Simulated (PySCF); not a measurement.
## Electronic structure of C9H12Br3F3 in real space

Input

```
{"job": {"xc": "wB97X-D", "basis": "6-31G*", "kind": "nmr", "pop": true}, "charge": 0, "multiplicity": 1}
C      4.024555     0.127429    -1.047730
C      3.512396    -0.562168    -0.046268
C      2.673026    -1.792677    -0.211646
C      1.314642    -1.610770     0.456852
Br     0.328487    -3.328967     0.408032
C      0.480432    -0.534840    -0.224090
C     -0.796670    -0.189655     0.527730
Br    -0.327917     0.641477     2.260824
C     -1.675180     0.770568    -0.261497
C     -3.003279     1.068795     0.423719
Br    -4.126592    -0.529734     0.540581
C     -3.783192     2.120885    -0.351835
F     -3.097247     3.275626    -0.402270
F     -4.962294     2.398441     0.202801
F     -4.010631     1.759077    -1.618344
H      4.633035     1.000029    -0.884814
H      3.868056    -0.160096    -2.074867
H      3.685649    -0.256477     0.977467
H      3.185595    -2.638496     0.255793
H      2.538460    -2.020168    -1.271385
H      1.443354    -1.389269     1.519096
H      1.101120     0.360652    -0.327972
H      0.210318    -0.874337    -1.228310
H     -1.352199    -1.096026     0.783860
H     -1.144631     1.717016    -0.410201
H     -1.873968     0.333435    -1.245110
H     -2.865220     1.436674     1.444884
```

Launched as:

```sh
OMP_NUM_THREADS=1 python ens_run.py task.json out
```

Geometry: GFN2-xTB.

Computed with wB97X-D/6-31G*, SCF density, gas phase, non-relativistic in PySCF.

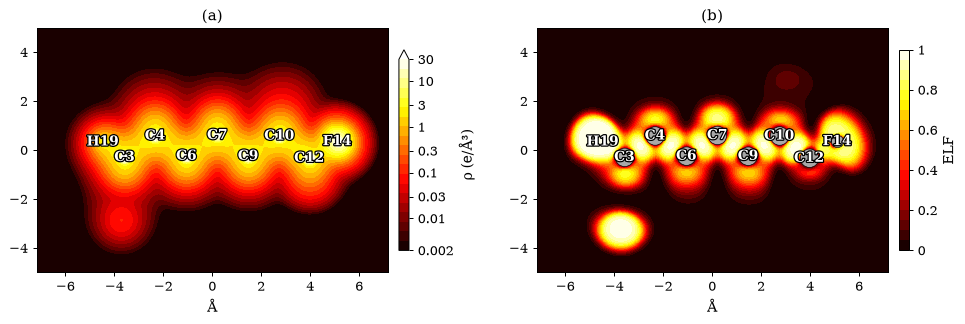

Figure 1. (a) total electron density; (b) ELF on the plane of atoms C9, C10 and C12. Grey discs cover the atomic cores in the ELF map.

> What do the fields say about this system?

- The plane passes through C, F and H nuclei.
- C–F (1.33 Å): ρ at the midpoint is about 2.4 e/Å³; the ELF peaks at about 0.85 between the atoms (a shared but strongly polarised pair).
- C–H (1.09 Å): the density is about 2 e/Å³ at the midpoint; the ELF climbs to about 1 towards the hydrogen, as it does in any bond to H; an ordinary covalent bond to hydrogen.
- C–C (1.52 Å): the density is about 1.7 e/Å³ at the midpoint; the ELF peaks at about 0.95 between the atoms: a covalent bond.
- The ELF also peaks beside F14, away from the bonds: lone-pair regions.

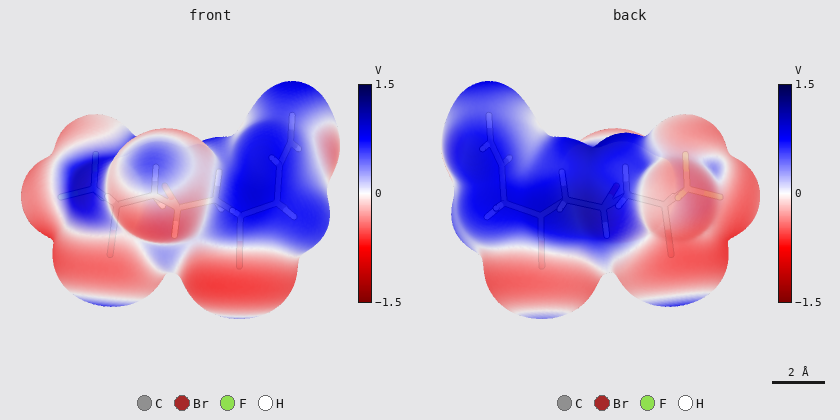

Figure 2. The electrostatic potential painted on the density surface at 0.001 e/bohr³, seen from the front and from behind; red is negative and blue positive.

> Where is the surface potential most negative and most positive?

The most negative region (about −0.6 V) lies over Br5, Br11 and F14, the most positive (about +1.0 V) over H23 and H26. Br5 shows a σ-hole: about +0.3 V at the tip opposite its bond, against about −0.4 V on its flanks. Br8 shows a σ-hole: about +0.5 V at the tip opposite its bond, against about 0.0 V on its flanks. Br11 shows a σ-hole: about +0.6 V at the tip opposite its bond, against about −0.3 V on its flanks.

> How polar is the molecule by this calculation?

Its dipole moment is 3.36 D.

The wB97X-D/6-31G* NMR shielding run behind this (27 atoms in its input) took 4.5 min of wall time on one thread of Arm Neoverse V2, with a peak memory of 2 GiB. The host was shared with other jobs.
